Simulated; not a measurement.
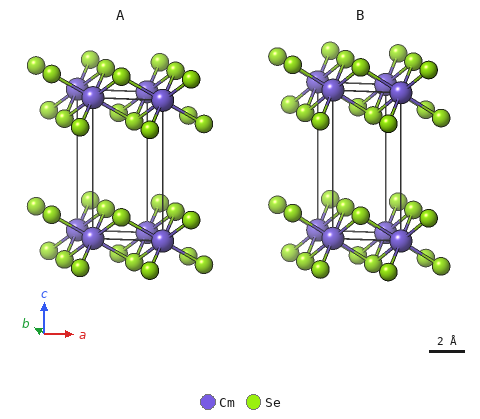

Two geometries of a crystal of CmSe2 (built on the CdI2 type) (coarse preliminary run), drawn at one scale. One is the start of a relaxation, the other its converged end. Style: ball-and-stick. Shown: the cell of the calculation, slightly off an axis.

These are results of DFT PBEsol, scalar-relativistic, plane waves, PAW, not measurements. (plane-wave cutoff 420 eV; k-point mesh 6 × 6 × 4; occupations gaussian; smearing width 0.05 eV; collinear spin; cell relaxed at fixed volume; force threshold 0.01 eV/Å; at most 40 steps)

Question: Which geometry has the lower energy?

Answer: Structure B is the relaxed one. Case: volume 41.128 Å^3/atom. The energy falls by 13.2 meV per cell of the calculation in 4 accepted moves (6 points after the start). The largest force component goes from 0.0084 to 0.0044 eV/Å. Pressure: −0.22 GPa at the start and −0.08 GPa at the end. The line search rejected the trial step at point 4 of the run. At 1 point the geometry stayed and the basis and grid were re-selected for the new cell (energy shift of 0.2 meV per cell of the calculation at most each time). The largest moves relative to the cell, 0.018 Å, are those of Se atoms. Cm stays in place. The drawn cell changes at constant volume: a = b 4.190 → 4.083 Å (−2.6 %), c 8.115 → 8.548 Å (+5.3 %). Among the angles between lasting bonds that change: Se–Cm–Se 96.5° → 93.4°, Cm–Se–Cm 96.5° → 93.4°, Se–Cm–Se 83.5° → 86.6°. The space group stays P-3m1 (No. 164). The run may lie on a higher electronic state than the lowest, so the end point isn't shown to be the ground-state structure.

Run time: a run of the PBEsol fixed-volume relaxation behind this (3 atoms in its input) took 28 s of wall time on 4 threads of Arm Neoverse V1. Command: `dft run input.yaml --threads 4 --pin off --max-ram 4096MiB --backend cpu --events-out ev --progress --plain --runs-dir out`. The host was shared, and the program was a development build.
